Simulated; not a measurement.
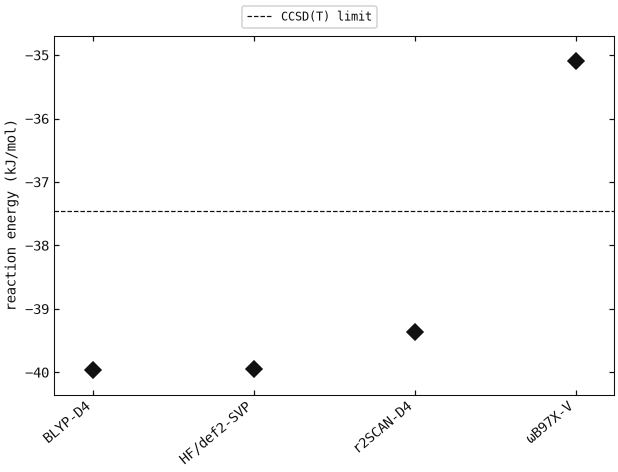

Electronic reaction energy of CH₈BFSi₂ (BC([SiH3])[SiH2]F) + H₂Te ([TeH2]) → SiH₃TeF (F[SiH2][TeH]) + CH₇BSi (BC[SiH3]) (SMILES in brackets) at several levels (functionals in def2-TZVPP unless a basis is named), isolated molecules at PBE0-D4 triple-zeta geometries, minima by their frequencies, no zero-point or thermal terms. The line is frozen-core CCSD(T) at the basis limit (MP2 extrapolated from triple and quadruple zeta, plus CCSD(T) less MP2 in a smaller set). The distance of HF/def2-SVP to the limit includes basis error. Core potentials past Kr. The limit lies 6.2 kJ/mol from CCSD(T)/def2-TZVPP, so the line itself is uncertain by a part of that.

What do zero-point energy and temperature add?

Answer. Zero-point change 10.0 kJ/mol; at 298.15 K and 1 bar the CCSD(T) limit plus thermal terms gives an enthalpy of reaction of −29.0 and a free energy of −33.7 kJ/mol (harmonic PBE0-D4 modes, ideal gas).

Give the values.

Answer.
```
        level  kJ/mol  less CCSD(T) limit
      BLYP-D4   −40.0                −2.5
  HF/def2-SVP   −39.9                −2.5
    r2SCAN-D4   −39.4                −1.9
      ωB97X-V   −35.1                 2.4
CCSD(T) limit   −37.4                 0.0
```

Caveats: outer-core shells are correlated without core-valence functions, which makes the correlated values less sure; spin-orbit coupling is left out, and with Te it can shift these values; one conformer of each flexible molecule.
